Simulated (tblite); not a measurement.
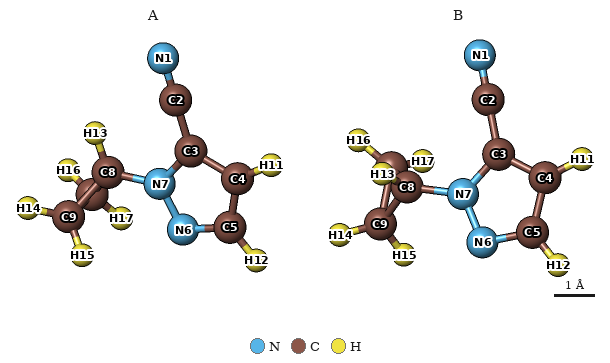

Two geometries of C$_{7}$H$_{7}$N$_{3}$, drawn at one scale. One is the start of a relaxation, the other its converged end. The picture is a ball-and-stick view, seen at a tilt.

The calculation used GFN2-xTB geometry optimisation, gas phase in tblite 0.8.0. 

### Which one is relaxed?

Structure A is the relaxed one. The largest moves after the best rigid fit, 1.46 Å, are those of H atoms. By element the largest moves are H 1.46 Å, N 1.39 Å, C 0.90 Å. Some distances before and after: C–N 1.478 → 1.420 Å, C–C 1.427 → 1.398 Å, N–N 1.345 → 1.318 Å, C–C 1.369 → 1.392 Å. Bond angles that change, for instance: C–C–H 115.3° → 119.7°, C–N–N 103.3° → 106.7°, N–C–C 121.6° → 118.4°. Groups turn about C–N by about 80°. After 134 geometry steps the energy has fallen by 5.86 kcal/mol. Cost: 0.86 s on 1 thread of Intel(R) Xeon(R) Platinum 8488C (shared host).
